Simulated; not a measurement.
# NiOS: the cell at several levels of theory, part 3 of 4

The system is a free-standing Janus 2H monolayer of NiOS, a generated structure that needn't be the ground state.

Plane waves.

**5. LDA: cell and atoms**

It starts from the cell of step 2.

Input file input.yaml:

```yaml
crystal:
  lattice:
    - [2.9272001183, 0.0, 0.0]
    - [-1.4636000592, 2.5350296644, 0.0]
    - [0.0, 0.0, 29.0965856008]
  atoms:
    - { symbol: Ni, position: [0.3333333333, 0.6666666667, 0.3162966998] }
    - { symbol: O, position: [0.6666666667, 0.3333333333, 0.3496163956] }
    - { symbol: S, position: [0.6666666667, 0.3333333333, 0.2620308349] }
  periodic: [true, true, false]
kpoints:
  mp_grid: { grid: [12, 12, 1] }
hamiltonian:
  xc: lda
scf:
  occupations: { method: fermi_dirac, width: 0.02 }
relax:
  f_tol: 0.005
  cell: {}
output:
  write_density: true
  write_potential: true
  elf: true
  volumetric_format: npy
```

The run is started by

```console
dft run input.yaml --threads 4 --pin off --max-ram 5529MiB --backend cpu --events-out ev --progress --plain --runs-dir out
```

Log:

```text
Warning: RAYON_NUM_THREADS=4 ignored (pool sized by the plan → 4); use --threads N
Engine: dft, aarch64-unknown-linux-gnu
Pseudopotentials: kind: paw
Pseudopotential: Ni, paw, valence charge 18, recommended cutoff 420 eV (normal), Ni.paw
Pseudopotential: O, paw, valence charge 6, recommended cutoff 420 eV (normal), O.paw
Pseudopotential: S, paw, valence charge 6, recommended cutoff 420 eV (normal), S.paw
Functional definition: SPW92
  exchange = slater_x
  correlation = pw_c
Crystal: 3 atoms, lattice volume = 215.912 Å³
Basis set: ecut = 420 eV, 4165 PW (Γ)
Bands: 19, of which v1, the nominal top of the filled ones, is band 15 counted from 1 (14 counted from 0)
Symmetry: 6 space group operations
Space group: P3m1 (ITA 156), of the structure as read, at distance tolerance 6.0e-5 Å
k-points: 19 of 144 (time reversal used)
Non-local potential: Ni, projectors of the file, l = 0: 3, l = 1: 2, l = 2: 3, l = 3: 1
Non-local potential: O, projectors of the file, l = 0: 2, l = 1: 2, l = 2: 1
Non-local potential: S, projectors of the file, l = 0: 2, l = 1: 2, l = 2: 2
PAW form: soft (Blöchl's): semilocal exchange-correlation on the pseudo side does not see the compensation charge
PAW frozen core: Ni, regenerated for the run's functional, and the local potential with it (the file was generated under x = pbe(κ = 0.804, μ = 0.2195149727645171), c = pbe(β = 0.06672455060314922))
PAW frozen core: O, regenerated for the run's functional, and the local potential with it (the file was generated under x = pbe(κ = 0.804, μ = 0.2195149727645171), c = pbe(β = 0.06672455060314922))
PAW frozen core: S, regenerated for the run's functional, and the local potential with it (the file was generated under x = pbe(κ = 0.804, μ = 0.2195149727645171), c = pbe(β = 0.06672455060314922))
PAW one-centre angular grid: Ni, 590 points (default); XC on 64 Gauss nodes
PAW one-centre angular grid: O, 110 points (default); XC on 64 Gauss nodes
PAW one-centre angular grid: S, 110 points (default); XC on 64 Gauss nodes
Initial density: superposition of atomic densities (neutral atoms: chi_scale 0, normalization atom), corrected by the library's trained network
Initial wavefunctions: pseudopotential atomic-orbital guess
Functional: x = slater, c = lda
SCF iter   1: F=—  HF=-7195.617670 eV  |F-HF|=—  |Δ(HF+E_count)|=         —  Δρ=2.48e-2  dr2=2.37e0  ethr=1.77e-3  ⟨swp⟩=15.1  Hψ=3264  notcnv=0
preconditioner: auto → LDOS  [metal: Δε(μ)=0.030 eV  Ē_g=8.919 eV  σ=0.020 eV  W_gap=0.33  n_scr=18 (ndim 8)  ℏωp=11.9 eV  f_vac=0.798  D(μ)=7.70/eV (n_scr^D=52)  β→1.0]
SCF iter   2: F=—  HF=-7195.514051 eV  |F-HF|=—  |Δ(HF+E_count)|=   1.04e-1  Δρ=2.10e-2  dr2=1.10e0  ethr=1.77e-3  ⟨swp⟩=3.8  Hψ=780  notcnv=0
SCF iter   3: F=—  HF=-7195.485530 eV  |F-HF|=—  |Δ(HF+E_count)|=   2.85e-2  Δρ=1.14e-2  dr2=5.51e-1  ethr=1.77e-3  ⟨swp⟩=3.8  Hψ=716  notcnv=0
SCF iter   4: F=—  HF=-7195.485925 eV  |F-HF|=—  |Δ(HF+E_count)|=   3.95e-4  Δρ=1.39e-2  dr2=3.33e-1  ethr=1.77e-3  ⟨swp⟩=2.5  Hψ=619  notcnv=0
SCF iter   5: F=—  HF=-7195.470094 eV  |F-HF|=—  |Δ(HF+E_count)|=   1.58e-2  Δρ=8.02e-3  dr2=1.12e-1  ethr=1.11e-3  ⟨swp⟩=2.5  Hψ=619  notcnv=0
SCF iter   6: F=—  HF=-7195.465622 eV  |F-HF|=—  |Δ(HF+E_count)|=   4.47e-3  Δρ=4.14e-3  dr2=3.61e-2  ethr=3.72e-4  ⟨swp⟩=2.4  Hψ=488  notcnv=0
SCF iter   7: F=—  HF=-7195.465547 eV  |F-HF|=—  |Δ(HF+E_count)|=   7.43e-5  Δρ=7.50e-4  dr2=2.80e-3  ethr=1.20e-4  ⟨swp⟩=2.7  Hψ=575  notcnv=0
SCF iter   8: F=—  HF=-7195.466010 eV  |F-HF|=—  |Δ(HF+E_count)|=   4.62e-4  Δρ=7.37e-4  dr2=7.29e-4  ethr=9.32e-6  ⟨swp⟩=3.5  Hψ=775  notcnv=0
SCF iter   9: F=—  HF=-7195.465962 eV  |F-HF|=—  |Δ(HF+E_count)|=   4.78e-5  Δρ=5.38e-5  dr2=1.06e-5  ethr=2.43e-6  ⟨swp⟩=3.2  Hψ=743  notcnv=0
SCF iter  10: F=—  HF=-7195.465968 eV  |F-HF|=—  |Δ(HF+E_count)|=   6.38e-6  Δρ=3.90e-5  dr2=4.48e-6  ethr=3.54e-8  ⟨swp⟩=3.3  Hψ=845  notcnv=0
SCF iter  11: F=—  HF=-7195.465968 eV  |F-HF|=—  |Δ(HF+E_count)|=   2.37e-7  Δρ=1.84e-5  dr2=4.72e-7  ethr=1.49e-8  ⟨swp⟩=3.3  Hψ=812  notcnv=0
SCF iter  12: F=—  HF=-7195.465969 eV  |F-HF|=—  |Δ(HF+E_count)|=   6.38e-7  Δρ=4.98e-6  dr2=1.28e-7  ethr=1.57e-9  ⟨swp⟩=2.7  Hψ=683  notcnv=0
SCF iter  13: F=-7195.465969 eV  HF=-7195.465969 eV  |F-HF|=1.45e-8  |Δ(HF+E_count)|=   1.98e-7  Δρ=2.00e-6  dr2=2.32e-8  ethr=3.33e-10  ⟨swp⟩=13.7  Hψ=3354  notcnv=0
SCF 1 converged in 13 iterations: F = -7195.465969 eV  dr2 = 2.32e-8
relax step   1: F+E_penalty+E_count = -7195.46596885 eV  Δ(F+E_penalty+E_count) = +0.000e0 eV  max|allowed force component| = 8.850e-1 eV/Å  Δτ_max = 0.0000 Å  P = -5.674 N/m  Ω = 215.912 Å³  fix = [c, alpha, beta]  reactions: c -0.000 N/m  (13 SCF iters, dr2 threshold 1.00e-7 eV, accepted)
Crystal: 3 atoms, lattice volume = 210.109 Å³
Basis set: ecut = 420 eV, 4105 PW (Γ)
Initial density: handed on by an earlier stage of this run
Initial wavefunctions: those handed on with the density
iter 1 solved again at ethr=1.10e-4 eV; its pass at ethr=3.10e-3 eV (dr2=3.30e-2 eV) is discarded
SCF iter   1: F=—  HF=-7195.538398 eV  |F-HF|=—  |Δ(HF+E_count)|=         —  Δρ=3.13e-3  dr2=3.33e-2  ethr=1.10e-4  ⟨swp⟩=2.1  Hψ=3020  notcnv=0
preconditioner: auto → LDOS  [metal: Δε(μ)=0.015 eV  Ē_g=9.251 eV  σ=0.020 eV  W_gap=0.18  n_scr=18 (ndim 8)  ℏωp=12.0 eV  f_vac=0.796  D(μ)=9.27/eV (n_scr^D=92)  β→1.0]
SCF iter   2: F=—  HF=-7195.535091 eV  |F-HF|=—  |Δ(HF+E_count)|=   3.31e-3  Δρ=2.60e-3  dr2=1.30e-2  ethr=1.10e-4  ⟨swp⟩=2.8  Hψ=483  notcnv=0
SCF iter   3: F=—  HF=-7195.535302 eV  |F-HF|=—  |Δ(HF+E_count)|=   2.10e-4  Δρ=2.15e-3  dr2=1.24e-2  ethr=4.33e-5  ⟨swp⟩=2.2  Hψ=428  notcnv=0
SCF iter   4: F=—  HF=-7195.535206 eV  |F-HF|=—  |Δ(HF+E_count)|=   9.55e-5  Δρ=1.20e-3  dr2=3.72e-3  ethr=4.15e-5  ⟨swp⟩=2.1  Hψ=455  notcnv=0
SCF iter   5: F=—  HF=-7195.535879 eV  |F-HF|=—  |Δ(HF+E_count)|=   6.73e-4  Δρ=6.34e-4  dr2=9.53e-4  ethr=1.24e-5  ⟨swp⟩=2.6  Hψ=589  notcnv=0
SCF iter   6: F=—  HF=-7195.535770 eV  |F-HF|=—  |Δ(HF+E_count)|=   1.09e-4  Δρ=4.50e-4  dr2=4.62e-4  ethr=3.18e-6  ⟨swp⟩=2.3  Hψ=587  notcnv=0
SCF iter   7: F=—  HF=-7195.535763 eV  |F-HF|=—  |Δ(HF+E_count)|=   7.01e-6  Δρ=2.20e-4  dr2=8.71e-5  ethr=1.54e-6  ⟨swp⟩=1.7  Hψ=393  notcnv=0
SCF iter   8: F=—  HF=-7195.535765 eV  |F-HF|=—  |Δ(HF+E_count)|=   1.14e-6  Δρ=1.38e-4  dr2=2.74e-5  ethr=2.90e-7  ⟨swp⟩=3.3  Hψ=739  notcnv=0
SCF iter   9: F=—  HF=-7195.535764 eV  |F-HF|=—  |Δ(HF+E_count)|=   5.56e-7  Δρ=3.75e-5  dr2=3.49e-6  ethr=9.15e-8  ⟨swp⟩=2.8  Hψ=601  notcnv=0
SCF iter  10: F=—  HF=-7195.535764 eV  |F-HF|=—  |Δ(HF+E_count)|=   2.59e-7  Δρ=1.07e-5  dr2=4.49e-7  ethr=1.16e-8  ⟨swp⟩=2.6  Hψ=659  notcnv=0
SCF iter  11: F=-7195.535764 eV  HF=-7195.535764 eV  |F-HF|=5.36e-8  |Δ(HF+E_count)|=   1.11e-7  Δρ=6.75e-6  dr2=6.59e-8  ethr=1.00e-9  ⟨swp⟩=14.8  Hψ=3622  notcnv=0
SCF 2 converged in 11 iterations: F = -7195.535764 eV  dr2 = 6.59e-8
relax step   2: F+E_penalty+E_count = -7195.53576381 eV  Δ(F+E_penalty+E_count) = -6.979e-2 eV  max|allowed force component| = 5.003e-1 eV/Å  Δτ_max = 0.0107 Å  P = -3.133 N/m  Ω = 210.109 Å³  energy of the carried Pulay correction = +3.212e-3 eV  fix = [c, alpha, beta]  reactions: c -0.000 N/m  (11 SCF iters, dr2 threshold 3.00e-7 eV, accepted)
Crystal: 3 atoms, lattice volume = 203.013 Å³
Basis set: ecut = 420 eV, 4033 PW (Γ)
iter 1 solved again at ethr=1.63e-4 eV; its pass at ethr=3.10e-3 eV (dr2=4.88e-2 eV) is discarded
SCF iter   1: F=—  HF=-7195.569257 eV  |F-HF|=—  |Δ(HF+E_count)|=         —  Δρ=4.08e-3  dr2=4.95e-2  ethr=1.63e-4  ⟨swp⟩=2.8  Hψ=3110  notcnv=0
preconditioner: auto → LDOS  [metal: Δε(μ)=0.005 eV  Ē_g=9.469 eV  σ=0.020 eV  W_gap=0.06  n_scr=18 (ndim 8)  ℏωp=12.2 eV  f_vac=0.796  D(μ)=9.58/eV (n_scr^D=104)  β→1.0]
SCF iter   2: F=—  HF=-7195.564519 eV  |F-HF|=—  |Δ(HF+E_count)|=   4.74e-3  Δρ=3.64e-3  dr2=2.45e-2  ethr=1.63e-4  ⟨swp⟩=2.7  Hψ=484  notcnv=0
SCF iter   3: F=—  HF=-7195.564487 eV  |F-HF|=—  |Δ(HF+E_count)|=   3.19e-5  Δρ=2.86e-3  dr2=2.13e-2  ethr=8.15e-5  ⟨swp⟩=2.0  Hψ=430  notcnv=0
SCF iter   4: F=—  HF=-7195.564347 eV  |F-HF|=—  |Δ(HF+E_count)|=   1.41e-4  Δρ=1.31e-3  dr2=5.27e-3  ethr=7.10e-5  ⟨swp⟩=2.2  Hψ=475  notcnv=0
SCF iter   5: F=—  HF=-7195.565098 eV  |F-HF|=—  |Δ(HF+E_count)|=   7.52e-4  Δρ=1.27e-3  dr2=2.84e-3  ethr=1.76e-5  ⟨swp⟩=2.8  Hψ=596  notcnv=0
SCF iter   6: F=—  HF=-7195.564877 eV  |F-HF|=—  |Δ(HF+E_count)|=   2.21e-4  Δρ=4.66e-4  dr2=7.52e-4  ethr=9.48e-6  ⟨swp⟩=3.6  Hψ=617  notcnv=0
SCF iter   7: F=—  HF=-7195.564893 eV  |F-HF|=—  |Δ(HF+E_count)|=   1.62e-5  Δρ=6.00e-4  dr2=5.05e-4  ethr=2.51e-6  ⟨swp⟩=3.1  Hψ=690  notcnv=0
SCF iter   8: F=—  HF=-7195.564846 eV  |F-HF|=—  |Δ(HF+E_count)|=   4.72e-5  Δρ=7.65e-5  dr2=1.65e-5  ethr=1.68e-6  ⟨swp⟩=2.8  Hψ=650  notcnv=0
SCF iter   9: F=—  HF=-7195.564851 eV  |F-HF|=—  |Δ(HF+E_count)|=   4.99e-6  Δρ=2.59e-5  dr2=2.86e-6  ethr=5.49e-8  ⟨swp⟩=3.2  Hψ=791  notcnv=0  defer=1
SCF iter  10: F=-7195.564856 eV  HF=-7195.564856 eV  |F-HF|=4.21e-8  |Δ(HF+E_count)|=   5.36e-6  Δρ=8.77e-6  dr2=2.89e-7  ethr=1.00e-9  ⟨swp⟩=13.7  Hψ=4185  notcnv=0
SCF 3 converged in 10 iterations: F = -7195.564856 eV  dr2 = 2.89e-7
relax step   3: F+E_penalty+E_count = -7195.56485644 eV  Δ(F+E_penalty+E_count) = -2.909e-2 eV  max|allowed force component| = 1.410e-1 eV/Å  Δτ_max = 0.0099 Å  P = +0.400 N/m  Ω = 203.013 Å³  energy of the carried Pulay correction = +7.260e-3 eV  fix = [c, alpha, beta]  reactions: c +0.000 N/m  (10 SCF iters, dr2 threshold 3.00e-7 eV, accepted)
[... 13 lines left out ...]
relax step   4: F+E_penalty+E_count = -7195.56555995 eV  Δ(F+E_penalty+E_count) = -7.035e-4 eV  max|allowed force component| = 6.375e-2 eV/Å  Δτ_max = 0.0052 Å  P = -0.037 N/m  Ω = 203.476 Å³  energy of the carried Pulay correction = +6.992e-3 eV  fix = [c, alpha, beta]  reactions: c -0.000 N/m  (9 SCF iters, dr2 threshold 3.00e-7 eV, accepted)
[... 13 lines left out ...]
relax step   5: F+E_penalty+E_count = -7195.56625382 eV  Δ(F+E_penalty+E_count) = -6.939e-4 eV  max|allowed force component| = 2.668e-2 eV/Å  Δτ_max = 0.0068 Å  P = -0.118 N/m  Ω = 203.124 Å³  energy of the carried Pulay correction = +7.196e-3 eV  fix = [c, alpha, beta]  reactions: c -0.000 N/m  (9 SCF iters, dr2 threshold 2.54e-7 eV, accepted)
[... 15 lines left out ...]
relax step   6: F+E_penalty+E_count = -7195.56678234 eV  Δ(F+E_penalty+E_count) = -5.285e-4 eV  max|allowed force component| = 5.897e-4 eV/Å  Δτ_max = 0.0055 Å  P = -0.015 N/m  Ω = 202.496 Å³  energy of the carried Pulay correction = +7.561e-3 eV  fix = [c, alpha, beta]  reactions: c -0.000 N/m  (10 SCF iters, dr2 threshold 4.45e-8 eV, accepted)
[... 17 lines left out ...]
relax step   7: F+E_penalty+E_count = -7195.56138204 eV  Δ(F+E_penalty+E_count) = +5.400e-3 eV  max|allowed force component| = 2.034e-4 eV/Å  Δτ_max = 0.0000 Å  P = -0.152 N/m  Ω = 202.496 Å³  fix = [c, alpha, beta]  reactions: c -0.000 N/m  stress off target by 1.52e-1 N/m on what of the cell is left free  SCF on the basis re-selected at this cell (its energy is not comparable with the rows above)  (13 SCF iters)
[... 15 lines left out ...]
relax step   8: F+E_penalty+E_count = -7195.56180201 eV  Δ(F+E_penalty+E_count) = -4.200e-4 eV  max|allowed force component| = 1.266e-3 eV/Å  Δτ_max = 0.0031 Å  P = -0.013 N/m  Ω = 201.942 Å³  energy of the carried Pulay correction = +3.234e-4 eV  fix = [c, alpha, beta]  reactions: c -0.000 N/m  (9 SCF iters, dr2 threshold 3.68e-8 eV, accepted)
iter 1 solved again at ethr=8.16e-7 eV; its pass at ethr=3.10e-3 eV (dr2=2.45e-4 eV) is discarded
SCF iter   1: F=—  HF=-7195.561526 eV  |F-HF|=—  |Δ(HF+E_count)|=         —  Δρ=1.06e-5  dr2=6.77e-8  ethr=8.16e-7  ⟨swp⟩=5.1  Hψ=4791  notcnv=0
eigensolver tolerance schedule: the retry pair's looser diagonalisation over-reported the residual by 3618.47 of it (diagonalisation noise at 20.29 of the residual, at the tolerance the schedule requests for it); recorded, not acted on — ethr = c·dr2/N_el stays at c = 1.0e-1
preconditioner: auto → LDOS  [metal: Δε(μ)=0.011 eV  Ē_g=9.408 eV  σ=0.020 eV  W_gap=0.14  n_scr=18 (ndim 8)  ℏωp=12.3 eV  f_vac=0.796  D(μ)=10.12/eV (n_scr^D=116)  β→1.0]
SCF iter   2: F=—  HF=-7195.561502 eV  |F-HF|=—  |Δ(HF+E_count)|=   2.43e-5  Δρ=1.00e-5  dr2=2.61e-7  ethr=2.26e-10  ⟨swp⟩=5.4  Hψ=1341  notcnv=0
SCF iter   3: F=—  HF=-7195.561502 eV  |F-HF|=—  |Δ(HF+E_count)|=   7.84e-8  Δρ=7.19e-6  dr2=9.88e-8  ethr=2.26e-10  ⟨swp⟩=2.1  Hψ=499  notcnv=0
SCF iter   4: F=—  HF=-7195.561502 eV  |F-HF|=—  |Δ(HF+E_count)|=   2.10e-8  Δρ=4.84e-6  dr2=5.88e-8  ethr=2.26e-10  ⟨swp⟩=1.8  Hψ=451  notcnv=0
SCF iter   5: F=—  HF=-7195.561502 eV  |F-HF|=—  |Δ(HF+E_count)|=   5.23e-8  Δρ=4.10e-6  dr2=3.09e-8  ethr=1.96e-10  ⟨swp⟩=1.4  Hψ=400  notcnv=0
SCF iter   6: F=—  HF=-7195.561502 eV  |F-HF|=—  |Δ(HF+E_count)|=   2.22e-8  Δρ=2.12e-6  dr2=1.97e-8  ethr=1.03e-10  ⟨swp⟩=1.5  Hψ=428  notcnv=0
SCF iter   7: F=—  HF=-7195.561502 eV  |F-HF|=—  |Δ(HF+E_count)|=   2.96e-8  Δρ=1.13e-6  dr2=7.42e-9  ethr=6.57e-11  ⟨swp⟩=1.3  Hψ=381  notcnv=0
SCF iter   8: F=—  HF=-7195.561502 eV  |F-HF|=—  |Δ(HF+E_count)|=   1.32e-8  Δρ=5.48e-7  dr2=5.81e-10  ethr=2.47e-11  ⟨swp⟩=1.5  Hψ=400  notcnv=0
SCF iter   9: F=—  HF=-7195.561502 eV  |F-HF|=—  |Δ(HF+E_count)|=   1.37e-9  Δρ=1.42e-7  dr2=3.92e-11  ethr=1.94e-12  ⟨swp⟩=2.7  Hψ=624  notcnv=0
SCF iter  10: F=-7195.561502 eV  HF=-7195.561502 eV  |F-HF|=2.91e-11  |Δ(HF+E_count)|=  6.00e-11  Δρ=4.95e-8  dr2=9.26e-12  ethr=1.00e-12  ⟨swp⟩=10.8  Hψ=2704  notcnv=0
SCF 9 converged in 10 iterations: F = -7195.561502 eV  dr2 = 9.26e-12
relax step   9: F+E_penalty+E_count = -7195.56150181 eV  Δ(F+E_penalty+E_count) = +3.002e-4 eV  max|allowed force component| = 1.321e-3 eV/Å  Δτ_max = 0.0000 Å  P = -0.019 N/m  Ω = 201.942 Å³  fix = [c, alpha, beta]  reactions: c -0.000 N/m  stress off target by 1.87e-2 N/m on what of the cell is left free  SCF on the basis re-selected at this cell (its energy is not comparable with the rows above)  (10 SCF iters)
basis re-selected at this cell: Δ(F+E_penalty+E_count) = +3.002e-4 eV, ΔP = -0.005 N/m vs the last step (what re-selecting the basis moved, of the pressure what is left beyond the Pulay correction that the steps carried, after the strain that the cell walked since its last selection, with what the two solves' SCF thresholds leave and, on support functions, any second-order correction that the steps lacked; it is no measure of the basis error at this ecutwfc). This SCF's stress stands 1.87e-2 N/m from its target on what of the cell is left free (relax.cell.stress_2d_tol is 5.00e-2 N/m) and its largest allowed force component is 1.32e-3 eV/Å (relax.f_tol is 5.00e-3 eV/Å): within both
WARN: The output density's exchange-correlation potential varies sharply where the density is thin. Do not read a vacuum level from v_tot or v_xc, or from such a field of the output density. On a cell that repeats whose density bears no net charge and no dipole along the vacuum's axis use v_es (v_loc + v_h of the components); under efield.dipole_correction with no amplitude use v_es + v_field, which holds any external_charges[].barrier, or the levels of the report's work_function block, which leave it out; under a non-zero efield.amplitude the vacuum is tilted and has no level; on a cell that repeats and bears such a dipole with no correction it is tilted too, and efield.dipole_correction with no amplitude gives each side of its ramp a level where efield: is served; in a cell that repeats whose density bears a net charge (total_charge, or a fill off its count) it is curved and has none; of a slab under crystal.periodic whose density bears no net charge use v_es, which has a level on each side, short of where the two are joined; of another it falls or rises all the way out and has none; of a slab beside external_charges read slab_vacuum_level instead, which it has where they leave it neutral. The grid or the basis barely resolves most such structure, and the values can differ between equally converged runs; as a rule a tighter scf.convergence.dr2_threshold does not remove it. Where the density itself ripples (under the LDA too) a higher basis.ecutwfc lessens it. The files hold the spikes' plane waves up to the density's cutoff. Files: v_tot_of_output_density and the like, and their columns of v_z.tsv (output.write_potential); v_xc_of_output_density and the like, and their columns of v_comp_z.tsv (output.write_potential_components). Measured: with its Gaussian average of σ = 0.25 Å subtracted twice, the exchange-correlation potential is over 0.1 eV at 96 of the grid points where the equally averaged density (valence and model cores) is under 1e-3 e/Å³, and 0.210 eV at the most among them, at an averaged density of 3.2e-5 e/Å³. The input density's (outcome.potential() and, of a run that writes arrays, v_tot and v_xc) is over 0.1 eV, so measured, at 96 points of its own thin density, 0.210 eV at the most. See output.write_potential in the manual, Limitations
SCF converged after 10 iterations
Free energy (F): -7195.561502 eV
Harris-Foulkes:  -7195.561502 eV  (|F-HF|=2.91e-11)
Internal energy: -7195.549426 eV  (E = F + TS)
E sigma→0 (E₀):  -7195.555464 eV
Entropy (-TS):   -0.012075 eV (-4.025 meV/atom)
Fermi energy:    -6.331753 eV
--- Per-component energies (eV) ---
  E_band       = -911.271839
  E_kinetic    = 558.945042
  E_local      = -77560.376942  (includes V_loc(G=0)·N_el)
  E_nonlocal   = 717.615476
  E_hartree    = 38110.648288
  E_xc         = -252.031907
  E_vxc        = -288.737357  (∫ρ·V_xc dr)
  E_paw        = -2274.578449  (= ΣΔE_a)
  E_vpaw       = -560.016946  (= ΣTr[D̂ρ^β])
  E_aug_tail   = 0.002653  (compensation charges beyond the density's cutoff)
  E_ewald      = 33503.542173
  E_core_change = 0.684239  (= ΣΔE_core)
  E_smearing   = -0.012075  (= −TS)
  E_closure    = -0.000000  (closes the sum)
  Σ components = -7195.561502   (vs F -7195.561502, Δ=0.00e0)
--- Forces (eV/Å), atoms counted from 1 ---
  atom   1  Ni     0.00000000    -0.00000000    -0.00103416
  atom   2  O      0.00000000     0.00000000     0.00067213
  atom   3  S     -0.00000000     0.00000000     0.00122187
  max |Σ_I F_I| component: 8.60e-4 eV/Å
--- 2D stress c σ (N/m, compression-positive) ---
       -0.018705      -0.000000       0.000000
       -0.000000      -0.018705       0.000000
        0.000000       0.000000      -0.000000
  P = ½ c Tr σ = -0.0187 N/m
--- Band table (eV; the first three rows and the last of 19) ---
  k-point 0: bands = ["-109.8132", "-70.8479", "-70.5092", "-70.5092", "-25.4558", "-22.0701", "-13.1879", "-11.2759", "-11.2759", "-10.1496", "-9.3166", "-9.3166", "-7.1263", "-5.8940", "-5.8940", "-4.1956", "-4.1956", "-2.0943", "-0.8891"]
  k-point 1: bands = ["-109.8129", "-70.8475", "-70.5122", "-70.5099", "-25.3923", "-21.9494", "-13.0911", "-11.4150", "-11.2453", "-10.0676", "-9.3719", "-9.3531", "-7.1834", "-6.0416", "-5.9207", "-4.8525", "-4.3554", "-1.9041", "-0.6980"]
  k-point 2: bands = ["-109.8122", "-70.8464", "-70.5203", "-70.5119", "-25.2170", "-21.5910", "-12.8255", "-11.7361", "-11.1755", "-9.9734", "-9.5532", "-9.4200", "-7.4250", "-6.3523", "-6.0898", "-6.0518", "-4.6931", "-1.3747", "-0.1568"]
  k-point 18: bands = ["-109.8087", "-70.8411", "-70.5426", "-70.5383", "-24.3557", "-18.6192", "-12.7190", "-12.6594", "-12.1734", "-11.1784", "-10.8007", "-9.3302", "-8.8164", "-8.2887", "-6.8019", "-6.7549", "-5.6286", "-0.0036", "0.2951"]
  the weakly bound empty levels are not read free of the cell's end (no_gap_told)
--- Relaxed structure (7 steps of the walk, 7 accepted, 2 SCFs on fresh bases) ---
  F+E_penalty+E_count = -7195.56150181 eV   max|allowed force component| = 1.321e-3 eV/Å   (the final SCF, on the basis selected at the relaxed cell)
  cell:  # Å, volume = 201.9422 Å³
    - [2.8309173834448633, 2.7918040842005904e-11, 1.2028159556601397e-83]
    - [-1.4154586917466094, 2.4516463700642652, 1.1594712669199006e-83]
    - [1.1956079530249085e-82, 2.021103515957398e-82, 29.0965856008]
  atoms:
    - { symbol: Ni, position: [0.3333333333333334, 0.6666666666666667, 0.31671919170143453] }
    - { symbol: O, position: [0.6666666666666667, 0.3333333333333334, 0.34933200322574126] }
    - { symbol: S, position: [0.6666666666666667, 0.3333333333333334, 0.2618927353728244] }
```

Run time: 20 s. Hardware: 4 threads of Arm Neoverse V2, shared host; peak memory 0.44 GiB.

The path of the relaxation:

```
step  energy change (meV/atom)  largest force (eV/Å)  area (Å²/atom)
   1                       0.0                0.8850           2.474
   2                     -23.3                0.5003           2.407
   3                     -33.0                0.1410           2.326
   4                     -33.2                0.0637           2.331
   5                     -33.4                0.0267           2.327
   6                     -33.6                0.0006           2.320
   7                     -31.8                0.0002           2.320
   8                     -31.9                0.0013           2.313
   9                     -31.8                0.0013           2.313
```

The table lists every geometry solved, with passes on a fresh basis, whose energies don't compare exactly with the rows above.

|  | before | after | change |
| --- | --- | --- | --- |
| a (Å) | 2.927 | 2.831 | -3.29 % |
| area (Å²/atom) | 2.474 | 2.313 | -6.47 % |
| shortest distance (Å) | 1.948 | 1.890 | -3.00 % |
| thickness (Å) | 2.548 | 2.544 | -0.004 Å |

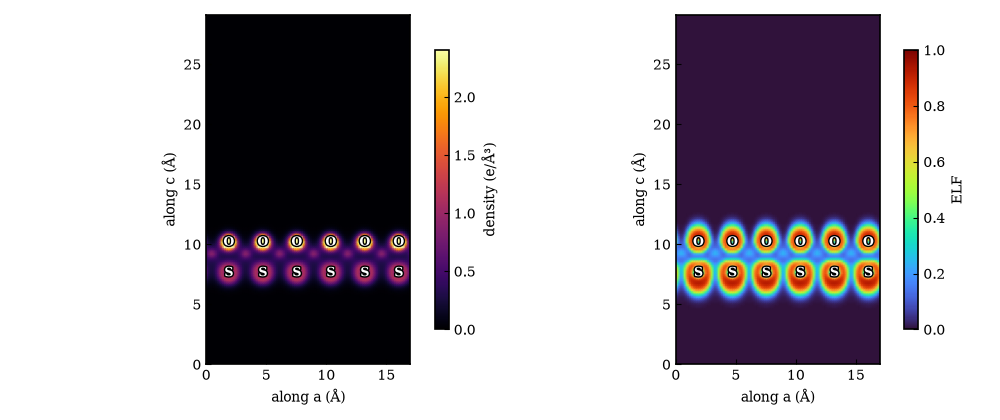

Density (left) and ELF (right) in a lattice plane of the grid's cell (edges 2.83 and 29.10 Å, at 0.333 of the third edge), which holds O and S. Only atoms in the plane are labelled; the density scale stops at 2.40 e/Å³. Both are smooth fields of the valence electrons: close to the nuclei they are not physical.

The highest ELF values outside the cores: 0.92 beside S, off the lines to its neighbours, 0.8 Å from S; 0.89 beside O, off the lines to its neighbours, 0.6 Å from O; 0.84 on the S–Ni line, 0.7 Å from S.

[end of part 3 of 4]
